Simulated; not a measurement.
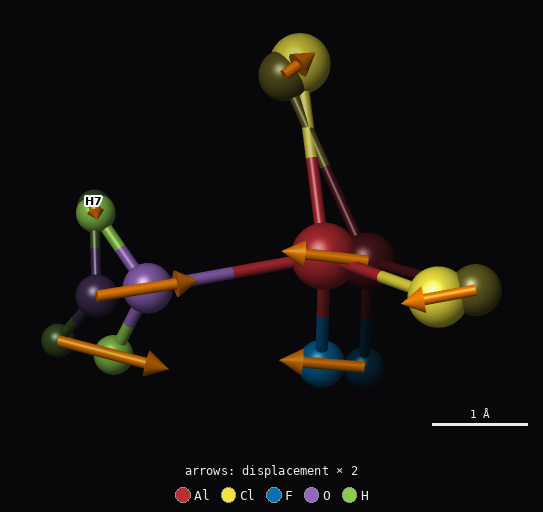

A relaxation of AlH2OCl2F. The starting structure is drawn faded, the final one solid; orange arrows show the displacements, 2 times their true length. The two geometries are superimposed by the best rigid fit.

A ball-and-stick model, seen face on.

The run was meant to prepare an end point of a later path (reaction) calculation, from a guessed geometry; whether the relaxed structure still is that end point isn't judged here.

The calculation used RKS PBE0/def2-SVP. Settings: no spin polarisation; force threshold 0.03 eV/Å; at most 50 steps.

> Describe the change and its energy.

After 11 geometry steps the energy has fallen by 1.029 eV. The largest force component goes from 1.4 to 0.028 eV/Å. An H atom moves most after the best rigid fit: 0.61 Å. Largest moves by element: H 0.61 Å, O 0.55 Å, Al 0.46 Å, F 0.45 Å, Cl 0.40 Å. Near-neighbour distances that change, for instance: Al–O 2.955 → 1.958 Å, Al–Cl 2.189 → 2.117 Å, Al–Cl 2.073 → 2.096 Å, Al–F 1.654 → 1.672 Å. New bonds form, among them: Al–O (2.96 → 1.96 Å). Bond angles that change, for instance: Cl–Al–F 121.4° → 117.2°, H–O–H 103.8° → 107.7°, Cl–Al–Cl 121.0° → 118.5°.

Limits of the set-up: the start holds two separate molecules, 2.6 Å apart at their closest, whose relative position is a soft coordinate and is computed without a dispersion correction.

Time and hardware: the PBE0/def2-SVP relaxation behind this (7 atoms in its input) took 33 s of wall time on 2 threads of Arm Neoverse V1, with a peak memory of 0.19 GiB. Launch command: `dft run input.yaml --threads 2 --pin off --max-ram 3072MiB --backend cpu --events-out ev --progress --plain --runs-dir out`. The host was shared, and the program was a development build.
